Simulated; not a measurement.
# The potential step between two gates: 1T-PbCl2 bilayer, AA

Two oppositely charged gates put a neutral stack in a displacement field D. The voltage between them is D/ε₀ times an electrical distance, shorter than the real one because the stack screens.

Set-up. Plane waves with PAW datasets (the program's set soft_2), LDA; isolated slab, charged sheets 5 Å from the outer atoms behind model barriers, atoms held. Voltages count from the uncharged case.

```tsv
run	D/ε₀ (V/nm)	step in an electron's potential, upper less lower gate (eV)
run 1	−1.810	−1.893
run 2	0.000	0.000
run 3	0.905	0.947
run 4	1.810	1.893
run 5	2.714	2.839
run 6	3.619	?
```

Q: Estimate the withheld value from the rows shown.

A least-squares line through the 5 rows shown has slope 1.0460 and intercept 0.0001; no row lies more than 0.001 eV off it. The size of the slope, 1.046 nm, is the electrical distance; the sheets are 1.849 nm apart, and screening reaches beyond the outer atoms. At 3.619 it gives 1.0460 × 3.619 + 0.0001 = 3.786 eV, beyond the rows fitted. Rounding and scatter of the rows alone allow about ±0.001 eV there.

The run itself gives 3.785 eV: a miss of −0.001 eV, or 0.0 % of the value. Screening stays linear to within 1 % over this range.

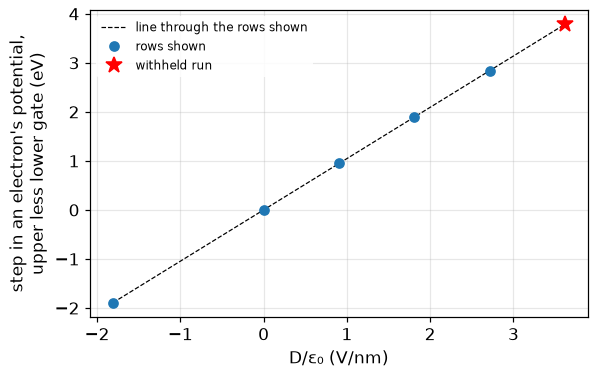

The fit and the withheld run.

**Limits.** The gates are model sheets, not atoms. Spin-orbit coupling is left out, which changes the bands of elements this heavy.

Measured cost of this study's runs, whether or not they are used above (LDA, PbCl2, 6 atoms, cutoff 420 eV), all on 4 threads of Arm Neoverse V2, shared host:

| run | k-mesh | runs | wall time |
| --- | --- | --- | --- |
| cell relaxation | 12×12×1 | 1 | 79 s |
| SCF, bands and DOS | 24×24×1 | 3 | 66 to 75 s each |
| SCF and bands | 24×24×1 | 3 | 67 to 68 s each |

[Logs are printed without paths, hosts, clocks, repeated set-up lines and the standing remarks that a program may print on its own settings, such as how far it seeks lower states.]
